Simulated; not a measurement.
# Formation energy of V_Mg in MgS

A Mg vacancy (V_Mg) in MgS (F4̄3m), in a supercell of 54 atoms. The total energies were computed with r²SCAN. Zero on the horizontal axis is the valence edge.

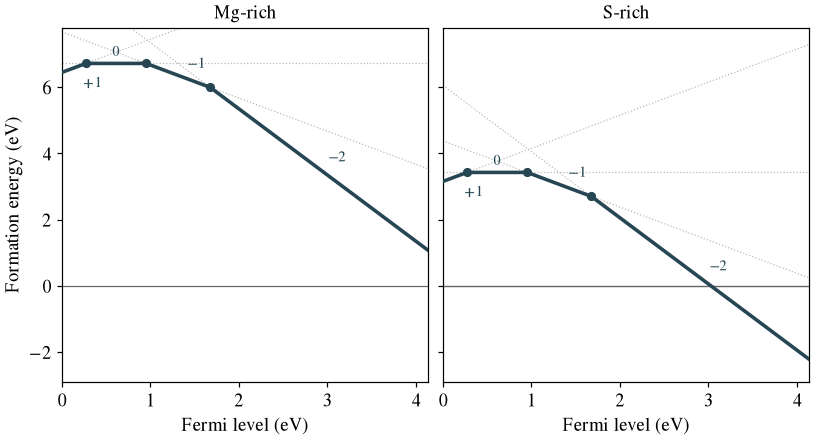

From the valence edge to the conduction edge the lowest charge state goes +1 → 0 → −1 → −2. The transition levels are ε(+1/0) = 0.27 eV, ε(0/−1) = 0.95 eV and ε(−1/−2) = 1.68 eV, counted from the valence edge. Going from Mg-rich to S-rich conditions lowers all formation energies by 3.29 eV and leaves the transition levels where they are. Dotted lines continue the other charge states. Under S-rich conditions the energy falls below zero for some positions of the Fermi level, where the crystal would take up the defect by itself. Each limit is set by that element alone; where another compound of these elements is stable, the true range is narrower. Charge states from +1 to −2 were run. The corrections for finite cell size reach 1.49 eV. The gap is 4.14 eV in r²SCAN, as a rule still less than the measured one. Whether MgS takes this structure at room conditions isn't tested here.

Wall times in the study that this comes from, which may hold more runs than are used here, all on 4 threads of Arm Neoverse V2, shared host:

| run | level | formula | atoms | charge | k-mesh | cutoff | runs | wall time |
| --- | --- | --- | --- | --- | --- | --- | --- | --- |
| relaxation of atoms | r2SCAN | Mg26S27 | 53 | -2 | 1×1×1 | 500 eV | 1 | 89 s |
| relaxation of atoms | r2SCAN, spin-polarised | Mg26S27 | 53 | -1 | 1×1×1 | 500 eV | 1 | 9.7 min |
| relaxation of atoms | r2SCAN | Mg26S27 | 53 | 0 | 1×1×1 | 500 eV | 1 | 4.3 min |
| relaxation of atoms | r2SCAN, spin-polarised | Mg26S27 | 53 | 0 | 1×1×1 | 500 eV | 1 | 14 min |
| relaxation of atoms | r2SCAN, spin-polarised | Mg26S27 | 53 | +1 | 1×1×1 | 500 eV | 2 | 5.3 to 8 min each |
| relaxation of atoms and bands | r2SCAN | MgS | 2 | 0 | 3×3×3 | 500 eV | 1 | 3.2 s |
| SCF, from a saved state | r2SCAN | Mg26S27 | 53 | -2 | 2×2×2 | 500 eV | 1 | 2 min |
| SCF, from a saved state | r2SCAN | Mg26S27 | 53 | 0 | 2×2×2 | 500 eV | 5 | 2.8 to 4.2 min each |
| SCF and fields at the nuclei, from a saved state | r2SCAN, spin-polarised | Mg26S27 | 53 | -1 | 2×2×2 | 500 eV | 1 | 6.6 min |
| SCF and fields at the nuclei, from a saved state | r2SCAN, spin-polarised | Mg26S27 | 53 | 0 | 2×2×2 | 500 eV | 1 | 7.4 min |
| SCF and fields at the nuclei, from a saved state | r2SCAN, spin-polarised | Mg26S27 | 53 | +1 | 2×2×2 | 500 eV | 2 | 6.2 to 6.4 min each |
| SCF and bands | r2SCAN | MgS | 2 | 0 | 6×6×6 | 500 eV | 1 | 3.2 s |
| place-levels (post-processing) | r2SCAN | Mg26S27 | 53 | 0 | – | – | 1 | 0.52 s |

Each time is that of one step. Some steps read the files of earlier runs, which need not all be listed here.
